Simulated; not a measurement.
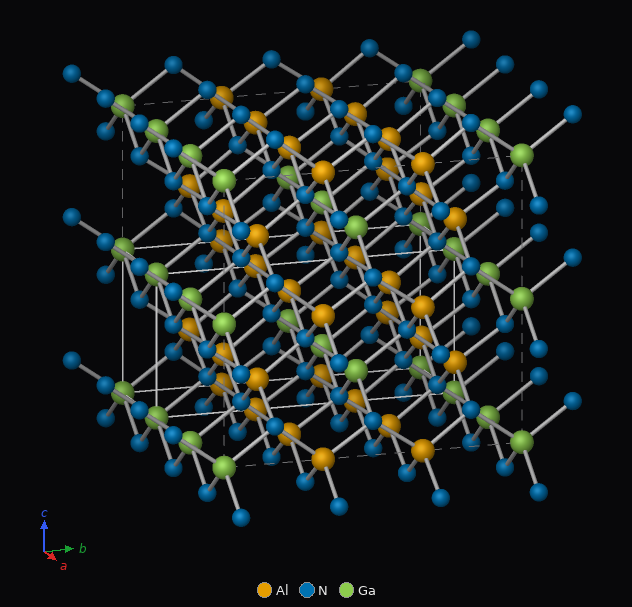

View slightly off an axis, drawn as a ball-and-stick model. The solid frame is a single conventional unit cell within a 3×1×2 block. Some atoms of the next cells are drawn as well.

Al2GaN3, space group Imm2 (No. 44), a = 3.12 Å, b = 9.36 Å, c = 4.41 Å, α = 90.00°, β = 90.00°, γ = 90.00°.

The calculation used difference of finished runs, DFT, r2SCAN, plane waves, PAW, with plane-wave cutoff 500 eV.

### Is the electronic structure metallic or gapped?

An insulator at this level, with a gap of 3.82 eV.

The model was built from a structure type filled with these elements by a generator (whether the compound takes this form wasn't checked). Earlier steps of the study, as a rule a relaxation of our own, may have changed the cell and positions, so they can lie some per cent off the listed ones. It went into a calculation with the program.
